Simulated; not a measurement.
# GaSe2: one candidate structure

Where does GaSe2 go from the start given, fluorite type (Fm-3m, No. 225)?

Computed with an electronic-structure code (DFT PBE, scalar-relativistic, plane waves, PAW, unless a step's input says otherwise).

1 further run of the same task is left out (it didn't finish).

### Step 1. Starting point

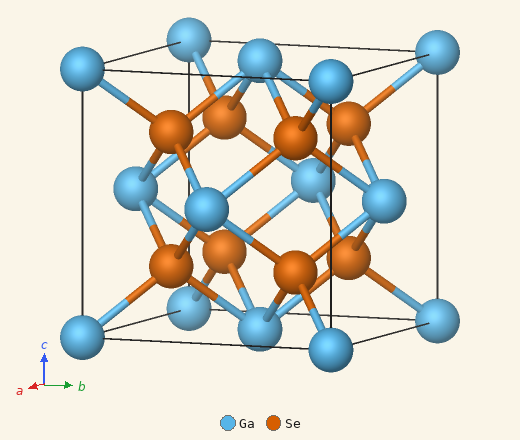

The starting structure, seen slightly off an axis (gallium blue, selenium orange). Atoms on the faces are drawn again on the opposite ones. The cell drawn here is the conventional one.

As a file:

```
Ga Se
1.0
     0.00000    3.24521    3.24521
     3.24521    0.00000    3.24521
     3.24521    3.24521    0.00000
Ga Se
1 2
Direct
  0.00000 0.00000 0.00000
  0.25000 0.25000 0.25000
  0.75000 0.75000 0.75000
```

### Step 2. Quick check of gap, pressure and forces

Input file input.yaml:

```yaml
crystal:
  lattice:
    - [0.0, 3.2452128992, 3.2452128992]
    - [3.2452128992, 0.0, 3.2452128992]
    - [3.2452128992, 3.2452128992, 0.0]
  atoms:
    - { symbol: Ga, position: [0.0, 0.0, 0.0] }
    - { symbol: Se, position: [0.25, 0.25, 0.25] }
    - { symbol: Se, position: [0.75, 0.75, 0.75] }
basis:
  ecutwfc: 420
kpoints:
  mp_grid: { grid: [6, 6, 6] }
hamiltonian:
  xc: pbe
scf:
  occupations: { method: gaussian, width: 0.1 }
  lower_state_search: "off"
output:
  forces: true
  stress: true
  eigenvalues: true
```

Launch:

```console
> dft run input.yaml --threads 1 --pin off --max-ram 2560MiB --backend cpu --events-out ev --progress --plain --runs-dir out
```

The program printed, shortened:

```text
Warning: RAYON_NUM_THREADS=1 ignored (pool sized by the plan → 1); use --threads N
[...]
Pseudopotentials: kind: paw
Pseudopotential: Ga, paw, valence charge 13, recommended cutoff 420 eV (normal), Ga.paw
Pseudopotential: Se, paw, valence charge 16, recommended cutoff 420 eV (normal), Se.paw
Functional definition: PBE
[...]
Crystal: 3 atoms, lattice volume = 68.353 Å³
Basis set: ecut = 420 eV, 1363 PW (Γ), exchange–correlation on 64×64×64 points (8 copies of the dense FFT grid, shifted against one another)
Bands: 27, of which v1, the nominal top of the filled ones, is band 23 counted from 1 (22 counted from 0)
Symmetry: 48 space group operations
Space group: Fm-3m (ITA 225), of the structure as read, at distance tolerance 4.1e-5 Å
k-points: 16 of 216
[...]
SCF iter   1: F=—  HF=-14720.688813 eV  |F-HF|=—  |Δ(HF+E_count)|=         —  Δρ=1.48e-3  dr2=8.23e-4  ethr=1.77e-3  ⟨swp⟩=5.2  Hψ=1639  notcnv=0
[...]
SCF iter   6: F=-14720.688669 eV  HF=-14720.688669 eV  |F-HF|=2.27e-8  |Δ(HF+E_count)|=   2.77e-7  Δρ=7.01e-6  dr2=2.58e-8  ethr=2.22e-10  ⟨swp⟩=5.8  Hψ=1965  notcnv=0
[...]
SCF converged after 6 iterations
Free energy (F): -14720.688669 eV
[...]
E sigma→0 (E₀):  -14720.679616 eV
Entropy (-TS):   -0.018106 eV (-6.035 meV/atom)
Fermi energy:    8.610993 eV
[...]
--- Forces (eV/Å), atoms counted from 1 ---
  atom   1  Ga     0.00000000     0.00000000     0.00000000
  atom   2  Se     0.00000000    -0.00000000    -0.00000000
  atom   3  Se    -0.00000000     0.00000000    -0.00000000
[...]
--- Stress (GPa, compression-positive) ---
        0.317083      -0.000000       0.000000
        0.000000       0.317083      -0.000000
       -0.000000       0.000000       0.317083
  P = ⅓ Tr σ = 0.3171 GPa (3.171 kbar)
--- Band table (eV; the first three rows and the last of 16) ---
  k-point 0: bands = ["-39.3209", "-39.3209", "-39.3199", "-39.3199", "-39.3199", "-39.3176", "-39.3176", "-39.3176", "-39.3137", "-39.3137", "-6.3574", "-6.3574", "-6.3574", "-6.3182", "-6.3182", "-6.0407", "-2.6938", "5.4692", "5.4692", "5.4692", "6.3071", "7.5198", "7.5198", "7.5198", [...]
[...]
```

It took 2.3 s on 1 thread of Intel Xeon Platinum 8259CL at 2.50GHz (Skylake/Cascade Lake), shared host; peak memory 0.37 GiB.

Read-out: pressure 0.3 GPa, largest force 0.00 eV/Å, gap on this mesh none (metal). The gap decides the next run's mesh: 12×12×12 points.

### Step 3. Relaxing cell and atoms

Changes to input.yaml since step 2:

```diff
@@ -12,3 +12,3 @@
 kpoints:
-  mp_grid: { grid: [6, 6, 6] }
+  mp_grid: { grid: [12, 12, 12] }
 hamiltonian:
@@ -17,3 +17,2 @@
   occupations: { method: gaussian, width: 0.1 }
-  lower_state_search: "off"
 output:
@@ -22 +21,6 @@
   eigenvalues: true
+relax:
+  adjacent_minimum: "off"
+  f_tol: 0.01
+  max_steps: 80
+  cell: { stress_tol: 0.05 }
```

Launch:

```console
> dft run input.yaml --threads 1 --pin off --max-ram 2560MiB --backend cpu --events-out ev --progress --plain --runs-dir out
```

The program printed:

```text
Warning: RAYON_NUM_THREADS=1 ignored (pool sized by the plan → 1); use --threads N
Engine: dft, x86_64-unknown-linux-gnu
[... 4 set-up lines as earlier in the session ...]
  parameter kappa = 0.804
  parameter beta = 0.06672455060314922
  exchange = pbe_x(kappa = kappa, mu = beta*pi^2/3)
  correlation = pbe_c(beta = beta)
Crystal: 3 atoms, lattice volume = 68.353 Å³
Basis set: ecut = 420 eV, 1363 PW (Γ), exchange–correlation on 64×64×64 points (8 copies of the dense FFT grid, shifted against one another)
Bands: 27, of which v1, the nominal top of the filled ones, is band 23 counted from 1 (22 counted from 0)
[... 2 set-up lines as earlier in the session ...]
k-points: 72 of 1728
Non-local potential: Ga, projectors of the file, l = 0: 2, l = 1: 2, l = 2: 3, l = 3: 1
Non-local potential: Se, projectors of the file, l = 0: 2, l = 1: 2, l = 2: 3, l = 3: 1
PAW form: soft (Blöchl's): semilocal exchange-correlation on the pseudo side does not see the compensation charge
PAW one-centre angular grid: Ga, 590 points (default); XC on 64 Gauss nodes
PAW one-centre angular grid: Se, 590 points (default); XC on 64 Gauss nodes
Initial density: superposition of atomic densities (neutral atoms: chi_scale 0, normalization atom), corrected by the library's trained network
Initial wavefunctions: pseudopotential atomic-orbital guess
Functional: x = pbe(κ = 0.804, μ = 0.2195149727645171), c = pbe(β = 0.06672455060314922)
SCF iter   1: F=—  HF=-14720.685593 eV  |F-HF|=—  |Δ(HF+E_count)|=         —  Δρ=2.21e-3  dr2=3.04e-3  ethr=1.77e-3  ⟨swp⟩=5.1  Hψ=7282  notcnv=0
preconditioner: auto → LDOS  [metal: Δε(μ)=0.027 eV  Ē_g=12.940 eV  σ=0.100 eV  W_gap=0.15  n_scr=14 (ndim 8)  ℏωp=22.5 eV  f_vac=0.069  D(μ)=2.47/eV (n_scr^D=14)  β→1.0]
SCF iter   2: F=—  HF=-14720.685283 eV  |F-HF|=—  |Δ(HF+E_count)|=   3.09e-4  Δρ=7.80e-4  dr2=3.76e-4  ethr=6.75e-6  ⟨swp⟩=2.0  Hψ=3488  notcnv=0
SCF iter   3: F=—  HF=-14720.685263 eV  |F-HF|=—  |Δ(HF+E_count)|=   2.00e-5  Δρ=7.73e-4  dr2=2.14e-4  ethr=8.36e-7  ⟨swp⟩=2.0  Hψ=3577  notcnv=0
SCF iter   4: F=—  HF=-14720.685008 eV  |F-HF|=—  |Δ(HF+E_count)|=   2.56e-4  Δρ=7.58e-5  dr2=5.89e-6  ethr=4.75e-7  ⟨swp⟩=2.0  Hψ=2734  notcnv=0
SCF iter   5: F=—  HF=-14720.685002 eV  |F-HF|=—  |Δ(HF+E_count)|=   5.56e-6  Δρ=2.28e-5  dr2=4.87e-7  ethr=1.31e-8  ⟨swp⟩=2.0  Hψ=3570  notcnv=0
SCF iter   6: F=-14720.685002 eV  HF=-14720.685002 eV  |F-HF|=1.40e-8  |Δ(HF+E_count)|=   9.75e-8  Δρ=6.72e-6  dr2=4.02e-8  ethr=2.22e-10  ⟨swp⟩=5.5  Hψ=8698  notcnv=0
SCF 1 converged in 6 iterations: F = -14720.685002 eV  dr2 = 4.02e-8
relax step   1: F+E_penalty+E_count = -14720.68500228 eV  Δ(F+E_penalty+E_count) = +0.000e0 eV  max|allowed force component| = 7.710e-18 eV/Å  Δτ_max = 0.0000 Å  P = +0.283 GPa  Ω = 68.353 Å³  (6 SCF iters, dr2 threshold 1.00e-7 eV, accepted)
Crystal: 3 atoms, lattice volume = 68.820 Å³
Initial density: handed on by an earlier stage of this run
Initial wavefunctions: those handed on with the density
iter 1 solved again at ethr=1.67e-7 eV; its pass at ethr=3.10e-3 eV (dr2=7.52e-5 eV) is discarded
SCF iter   1: F=—  HF=-14720.685225 eV  |F-HF|=—  |Δ(HF+E_count)|=         —  Δρ=2.59e-4  dr2=6.68e-5  ethr=1.67e-7  ⟨swp⟩=2.0  Hψ=9015  notcnv=0
preconditioner: auto → LDOS  [metal: Δε(μ)=0.046 eV  Ē_g=12.909 eV  σ=0.100 eV  W_gap=0.25  n_scr=14 (ndim 8)  ℏωp=22.4 eV  f_vac=0.079  D(μ)=2.51/eV (n_scr^D=14)  β→1.0]
SCF iter   2: F=—  HF=-14720.685205 eV  |F-HF|=—  |Δ(HF+E_count)|=   1.98e-5  Δρ=1.65e-4  dr2=9.41e-6  ethr=1.49e-7  ⟨swp⟩=2.0  Hψ=2850  notcnv=0
SCF iter   3: F=—  HF=-14720.685202 eV  |F-HF|=—  |Δ(HF+E_count)|=   2.89e-6  Δρ=7.18e-5  dr2=3.74e-6  ethr=2.09e-8  ⟨swp⟩=2.0  Hψ=2855  notcnv=0
SCF iter   4: F=—  HF=-14720.685200 eV  |F-HF|=—  |Δ(HF+E_count)|=   2.72e-6  Δρ=3.18e-5  dr2=7.49e-7  ethr=8.31e-9  ⟨swp⟩=2.0  Hψ=2600  notcnv=0
SCF iter   5: F=-14720.685199 eV  HF=-14720.685199 eV  |F-HF|=6.61e-8  |Δ(HF+E_count)|=   4.50e-7  Δρ=7.38e-6  dr2=4.31e-8  ethr=4.46e-10  ⟨swp⟩=5.0  Hψ=8303  notcnv=0
SCF 2 converged in 5 iterations: F = -14720.685199 eV  dr2 = 4.31e-8
relax step   2: F+E_penalty+E_count = -14720.68519904 eV  Δ(F+E_penalty+E_count) = -1.968e-4 eV  max|allowed force component| = 8.095e-17 eV/Å  Δτ_max = 0.0000 Å  P = -0.097 GPa  Ω = 68.820 Å³  energy of the carried Pulay correction = -7.116e-5 eV  (5 SCF iters, dr2 threshold 2.01e-7 eV, accepted)
Crystal: 3 atoms, lattice volume = 68.700 Å³
iter 1 solved again at ethr=9.44e-9 eV; its pass at ethr=3.10e-3 eV (dr2=4.25e-6 eV) is discarded
SCF iter   1: F=—  HF=-14720.685259 eV  |F-HF|=—  |Δ(HF+E_count)|=         —  Δρ=5.99e-5  dr2=3.70e-6  ethr=9.44e-9  ⟨swp⟩=2.1  Hψ=9011  notcnv=0
preconditioner: auto → LDOS  [metal: Δε(μ)=0.044 eV  Ē_g=12.924 eV  σ=0.100 eV  W_gap=0.23  n_scr=14 (ndim 8)  ℏωp=22.4 eV  f_vac=0.077  D(μ)=2.50/eV (n_scr^D=14)  β→1.0]
SCF iter   2: F=—  HF=-14720.685254 eV  |F-HF|=—  |Δ(HF+E_count)|=   4.91e-6  Δρ=3.30e-5  dr2=3.64e-7  ethr=8.22e-9  ⟨swp⟩=2.0  Hψ=2848  notcnv=0
SCF iter   3: F=—  HF=-14720.685254 eV  |F-HF|=—  |Δ(HF+E_count)|=   1.40e-9  Δρ=1.70e-5  dr2=1.88e-7  ethr=8.10e-10  ⟨swp⟩=2.6  Hψ=3545  notcnv=0
SCF iter   4: F=—  HF=-14720.685254 eV  |F-HF|=—  |Δ(HF+E_count)|=   1.65e-7  Δρ=5.43e-6  dr2=2.32e-8  ethr=5.23e-11  ⟨swp⟩=3.2  Hψ=7694  notcnv=0
SCF iter   5: F=-14720.685254 eV  HF=-14720.685254 eV  |F-HF|=2.48e-9  |Δ(HF+E_count)|=   1.29e-8  Δρ=1.35e-6  dr2=1.63e-9  ethr=5.16e-11  ⟨swp⟩=4.0  Hψ=7017  notcnv=0
SCF 3 converged in 5 iterations: F = -14720.685254 eV  dr2 = 1.63e-9
relax step   3: F+E_penalty+E_count = -14720.68525390 eV  Δ(F+E_penalty+E_count) = -5.486e-5 eV  max|allowed force component| = 2.776e-17 eV/Å  Δτ_max = 0.0000 Å  P = -0.001 GPa  Ω = 68.700 Å³  energy of the carried Pulay correction = -5.296e-5 eV  (5 SCF iters, dr2 threshold 2.35e-8 eV, accepted)
Initial wavefunctions: pseudopotential atomic-orbital guess (no wavefunctions were taken with the density)
iter 1 solved again at ethr=3.71e-8 eV; its pass at ethr=3.10e-3 eV (dr2=1.67e-5 eV) is discarded
SCF iter   1: F=—  HF=-14720.681147 eV  |F-HF|=—  |Δ(HF+E_count)|=         —  Δρ=5.28e-4  dr2=4.91e-6  ethr=3.71e-8  ⟨swp⟩=3.1  Hψ=12647  notcnv=0
preconditioner: auto → LDOS  [metal: Δε(μ)=0.044 eV  Ē_g=12.924 eV  σ=0.100 eV  W_gap=0.24  n_scr=14 (ndim 8)  ℏωp=22.4 eV  f_vac=0.077  D(μ)=2.50/eV (n_scr^D=14)  β→1.0]
SCF iter   2: F=—  HF=-14720.685301 eV  |F-HF|=—  |Δ(HF+E_count)|=   4.15e-3  Δρ=1.94e-5  dr2=4.74e-7  ethr=1.09e-8  ⟨swp⟩=2.7  Hψ=2563  notcnv=0
SCF iter   3: F=—  HF=-14720.685303 eV  |F-HF|=—  |Δ(HF+E_count)|=   1.62e-6  Δρ=7.03e-6  dr2=6.18e-8  ethr=1.05e-9  ⟨swp⟩=2.0  Hψ=2497  notcnv=0
SCF iter   4: F=—  HF=-14720.685303 eV  |F-HF|=—  |Δ(HF+E_count)|=   1.63e-7  Δρ=3.70e-6  dr2=1.33e-8  ethr=1.37e-10  ⟨swp⟩=2.0  Hψ=3570  notcnv=0
SCF iter   5: F=—  HF=-14720.685303 eV  |F-HF|=—  |Δ(HF+E_count)|=   1.01e-8  Δρ=1.08e-6  dr2=5.19e-10  ethr=2.96e-11  ⟨swp⟩=2.0  Hψ=3577  notcnv=0
SCF iter   6: F=—  HF=-14720.685303 eV  |F-HF|=—  |Δ(HF+E_count)|=   1.01e-9  Δρ=4.98e-7  dr2=9.19e-11  ethr=1.15e-12  ⟨swp⟩=2.0  Hψ=2879  notcnv=0
SCF iter   7: F=-14720.685303 eV  HF=-14720.685303 eV  |F-HF|=3.64e-12  |Δ(HF+E_count)|=  6.18e-11  Δρ=8.44e-8  dr2=2.69e-12  ethr=1.00e-12  ⟨swp⟩=5.7  Hψ=8864  notcnv=0
SCF 4 converged in 7 iterations: F = -14720.685303 eV  dr2 = 2.69e-12
relax step   4: F+E_penalty+E_count = -14720.68530307 eV  Δ(F+E_penalty+E_count) = -4.917e-5 eV  max|allowed force component| = 1.850e-17 eV/Å  Δτ_max = 0.0000 Å  P = -0.001 GPa  Ω = 68.700 Å³  stress off target by 1.45e-3 GPa  SCF on the basis re-selected at this cell (its energy is not comparable with the rows above)  (7 SCF iters)
basis re-selected at this cell: Δ(F+E_penalty+E_count) = -4.917e-5 eV, ΔP = -0.001 GPa vs the last step (what re-selecting the basis moved, of the pressure what is left beyond the Pulay correction that the steps carried, after the strain that the cell walked since its last selection, with what the two solves' SCF thresholds leave and, on support functions, any second-order correction that the steps lacked; it is no measure of the basis error at this ecutwfc). This SCF's stress stands 1.45e-3 GPa from its target on what of the cell is left free (relax.cell.stress_tol is 5.00e-2 GPa) and its largest allowed force component is 1.85e-17 eV/Å (relax.f_tol is 1.00e-2 eV/Å): within both
SCF converged after 7 iterations
Free energy (F): -14720.685303 eV
Harris-Foulkes:  -14720.685303 eV  (|F-HF|=3.64e-12)
Internal energy: -14720.672807 eV  (E = F + TS)
E sigma→0 (E₀):  -14720.679055 eV
Entropy (-TS):   -0.012496 eV (-4.165 meV/atom)
Fermi energy:    8.571473 eV
--- Per-component energies (eV) ---
  E_band       = -810.327277
  E_kinetic    = 349.015549
  E_local      = -6638.239344  (includes V_loc(G=0)·N_el)
  E_nonlocal   = -764.066218
  E_hartree    = 3236.101122
  E_xc         = -275.284242
  E_vxc        = -251.352056  (∫ρ·V_xc dr)
  E_paw        = -5813.717126  (= ΣΔE_a)
  E_vpaw       = 22.113931  (= ΣTr[D̂ρ^β])
  E_aug_tail   = -0.001317  (compensation charges beyond the density's cutoff)
  E_ewald      = -4814.481230
  E_smearing   = -0.012496  (= −TS)
  E_closure    = 0.000000  (closes the sum)
  Σ components = -14720.685303   (vs F -14720.685303, Δ=0.00e0)
--- Forces (eV/Å), atoms counted from 1 ---
  atom   1  Ga    -0.00000000     0.00000000     0.00000000
  atom   2  Se     0.00000000    -0.00000000     0.00000000
  atom   3  Se    -0.00000000     0.00000000    -0.00000000
  max |Σ_I F_I| component: 6.94e-18 eV/Å
--- Stress (GPa, compression-positive) ---
       -0.001449       0.000000      -0.000000
        0.000000      -0.001449      -0.000000
       -0.000000      -0.000000      -0.001449
  P = ⅓ Tr σ = -0.0014 GPa (-0.014 kbar)
--- Band table (eV; the first three rows and the last of 72) ---
  k-point 0: bands = ["-39.3578", "-39.3578", "-39.3567", "-39.3567", "-39.3567", "-39.3546", "-39.3546", "-39.3546", "-39.3507", "-39.3507", "-6.4671", "-6.4671", "-6.4671", "-6.4293", "-6.4293", "-6.0661", "-2.7496", "5.4252", "5.4252", "5.4252", "6.1986", "7.4604", "7.4604", "7.4604", "11.0432", "11.0432", "11.0432"]
  k-point 1: bands = ["-39.3577", "-39.3577", "-39.3567", "-39.3567", "-39.3567", "-39.3546", "-39.3546", "-39.3546", "-39.3508", "-39.3508", "-6.4709", "-6.4664", "-6.4664", "-6.4293", "-6.4293", "-6.0161", "-2.7999", "5.2157", "5.4099", "5.4099", "5.8159", "7.3891", "7.3891", "8.1097", "11.1057", "11.1337", "11.1337"]
  k-point 2: bands = ["-39.3573", "-39.3573", "-39.3566", "-39.3566", "-39.3566", "-39.3547", "-39.3547", "-39.3547", "-39.3512", "-39.3512", "-6.4838", "-6.4647", "-6.4647", "-6.4293", "-6.4293", "-5.8651", "-2.9523", "4.4904", "5.3759", "5.3759", "5.6999", "7.1893", "7.1893", "8.9995", "11.4246", "11.4246", "11.4768"]
  k-point 71: bands = ["-39.3563", "-39.3562", "-39.3562", "-39.3562", "-39.3556", "-39.3556", "-39.3551", "-39.3550", "-39.3523", "-39.3523", "-6.5119", "-6.5119", "-6.4487", "-6.4330", "-6.4276", "-4.2025", "-4.2025", "1.1017", "3.1986", "5.7690", "5.7690", "8.8858", "9.3066", "9.4087", "12.4017", "14.2815", "14.2815"]
--- Relaxed structure (3 steps of the walk, 3 accepted, 1 SCFs on fresh bases) ---
  F+E_penalty+E_count = -14720.68530307 eV   max|allowed force component| = 1.850e-17 eV/Å   (the final SCF, on the basis selected at the relaxed cell)
  cell:  # Å, volume = 68.7004 Å³
    - [-4.657488498818625e-34, 3.250696402652621, 3.250696402652621]
    - [3.2506964026526206, -1.4267041692107653e-33, 3.250696402652621]
    - [3.2506964026526206, 3.250696402652621, -4.657488498818626e-34]
  atoms:
    - { symbol: Ga, position: [7.122130924763785e-36, 1.2866200350522647e-35, -3.799328431836016e-36] }
    - { symbol: Se, position: [0.24999999999999997, 0.24999999999999997, 0.24999999999999997] }
    - { symbol: Se, position: [0.7499999999999998, 0.7499999999999998, 0.7499999999999998] }
```

It took 52 s on 1 thread of Intel Xeon Platinum 8259CL at 2.50GHz (Skylake/Cascade Lake), shared host; peak memory 0.49 GiB.

The steps of the relaxation:

```
step  energy from step 1 (eV/cell)  largest force component (eV/Å)  pressure (GPa)  volume (Å³)
   1                        0.0000                          0.0000            0.28        68.35
   2                       -0.0002                          0.0000           -0.10        68.82
   3                       -0.0003                          0.0000            0.00        68.70
   4                       -0.0003                          0.0000            0.00        68.70
```

Step 1 is the start. Step 4 repeats the geometry before it on a plane-wave basis chosen anew for that cell, so its energy need not be comparable with the rows above.

Lengths and angles in the start's conventional setting:

|  | before | after | change |
| --- | --- | --- | --- |
| a (Å) | 6.490 | 6.501 | +0.2 % |
| b (Å) | 6.490 | 6.501 | +0.2 % |
| c (Å) | 6.490 | 6.501 | +0.2 % |
| volume (Å³/atom) | 22.78 | 22.90 | +0.5 % |
| shortest distance (Å) | 2.810 | 2.815 | +0.2 % |
| space group (0.01 Å) | Fm-3m | Fm-3m | same |

Forces and stress were held to the start's 48 operations: a distortion of lower symmetry was not tested.

### Step 4. Stability test: the unmoved cell on a coarse mesh

Input file input.yaml:

```yaml
crystal:
  lattice:
    - [-3.2506964027, 0.0, -3.2506964027]
    - [-3.2506964027, -3.2506964027, 0.0]
    - [-6.5013928053, 3.2506964027, 3.2506964027]
  atoms:
    - { symbol: Ga, position: [1.0, 1.0, 0.0] }
    - { symbol: Ga, position: [0.5, 0.5, 0.5] }
    - { symbol: Se, position: [0.625, 0.625, 0.125] }
    - { symbol: Se, position: [0.125, 0.125, 0.625] }
    - { symbol: Se, position: [0.875, 0.875, 0.375] }
    - { symbol: Se, position: [0.375, 0.375, 0.875] }
basis:
  ecutwfc: 420
kpoints:
  mp_grid: { grid: [6, 6, 6] }
hamiltonian:
  xc: pbe
scf:
  occupations: { method: gaussian, width: 0.1 }
output:
  forces: true
  stress: true
  eigenvalues: true
```

Launch:

```console
> dft run input.yaml --threads 1 --pin off --max-ram 2560MiB --backend cpu --events-out ev --progress --plain --runs-dir out
```

The program printed, shortened:

```text
[...]
SCF converged after 6 iterations
Free energy (F): -29441.377594 eV
[...]
E sigma→0 (E₀):  -29441.363218 eV
Entropy (-TS):   -0.028753 eV (-4.792 meV/atom)
Fermi energy:    8.554951 eV
[...]
--- Forces (eV/Å), atoms counted from 1 ---
  atom   1  Ga    -0.00000000    -0.00000000     0.00000000
  atom   2  Ga    -0.00000000     0.00000000     0.00000000
  atom   3  Se    -0.00703293     0.00703293     0.00703293
  atom   4  Se    -0.00703293     0.00703293     0.00703293
  atom   5  Se     0.00703293    -0.00703293    -0.00703293
  atom   6  Se     0.00703293    -0.00703293    -0.00703293
[...]
--- Stress (GPa, compression-positive) ---
       -0.014038       0.083517       0.083517
        0.083517      -0.014038      -0.083517
        0.083517      -0.083517      -0.014038
  P = ⅓ Tr σ = -0.0140 GPa (-0.140 kbar)
--- Band table (eV; the first three rows and the last of 32) ---
[...]
```

Wall time 18 s (1 thread of Intel Xeon Platinum 8259CL at 2.50GHz (Skylake/Cascade Lake), shared host); peak memory 0.54 GiB.

The cell is 2 times the relaxed one, so that distortions of longer period can show.

(Part 1 of 2 ends here.)
